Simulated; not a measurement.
# Bands of SnS₂ along high-symmetry lines

A single layer of SnS₂ with a hexagonal cell, 3.2 Å from its lowest to its highest nuclei; a = 3.614 Å in the plane. The bands below were taken from a PBE calculation with spin–orbit coupling by the program (a plane-wave cutoff of 420 eV and 9 × 9 × 1 k-points). Dots are the computed points. Zero is the top of the valence band.

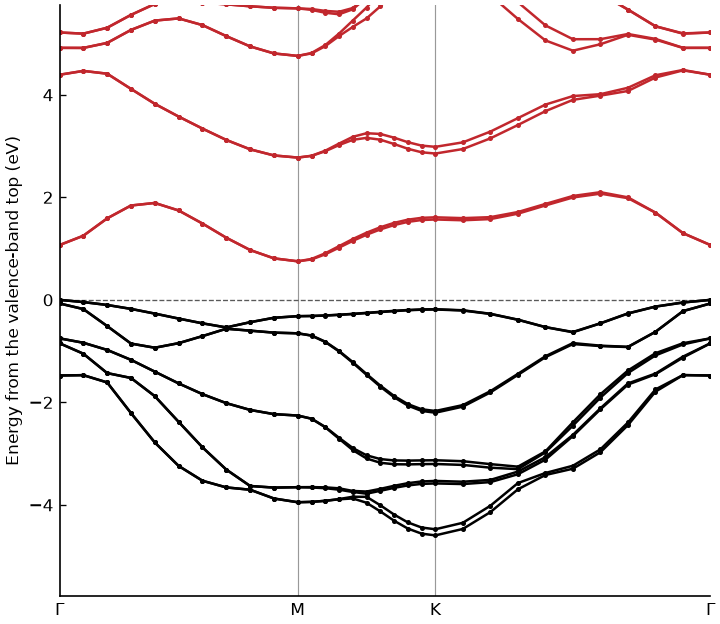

Along this path the valence-band top lies at Γ and the conduction-band bottom at M. The gap between them is 0.75 eV and indirect; the smallest vertical gap is 1.07 eV, at Γ. PBE as a rule gives too small a gap, so the measured one is probably larger.

| point | highest filled (eV) | lowest empty (eV) | difference (eV) |
| --- | --- | --- | --- |
| Γ | 0.00 | 1.07 | 1.07 |
| M | −0.32 | 0.75 | 1.07 |
| K | −0.18 | 1.57 | 1.75 |

Run time: 32 s on 4 threads of Arm Neoverse V1, shared host (SCF and bands, PBE, spin-orbit, SnS2, 3 atoms, k-mesh 9×9×1, cutoff 420 eV).
